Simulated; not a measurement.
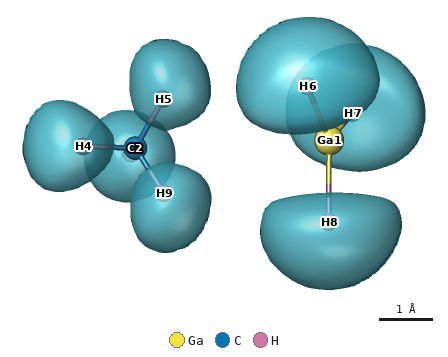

GaH3···CH4. Isosurface of the electron localisation function at 0.9 (cyan), seen at a tilt. Core shells and regions of very low density are left out.

All numbers below come from RHF/def2-SVP.

```xyz
9

Ga   -0.0742   -0.4984   -0.9292
C    -0.0274   -0.2328    2.9502
H    -1.0095   -0.0524    3.3858
H     0.7185   -0.2972    3.7417
H     0.2292    0.5921    2.2841
H     1.3287    0.2121   -1.0084
H    -1.3935    0.3611   -0.9432
H    -0.1580   -2.0692   -0.8556
H    -0.0440   -1.1744    2.3992
```

**What do the ELF domains correspond to?**

The ELF exceeds this value in seven regions around hydrogen nuclei.

Values along some short contacts:
C2···Ga1 (3.89 Å): the ELF dips to about 0 between them; a non-bonded, intermolecular contact. C–H (1.09 Å): the ELF climbs to about 1 towards the hydrogen, as it does in any bond to H; a covalent bond by its length.

Timing: the run behind this (9 atoms in its input) needed 20 s (wall time) on one thread of Arm Neoverse N1, with a peak memory of 0.15 GiB. The host was shared with other jobs. The program was a development build.
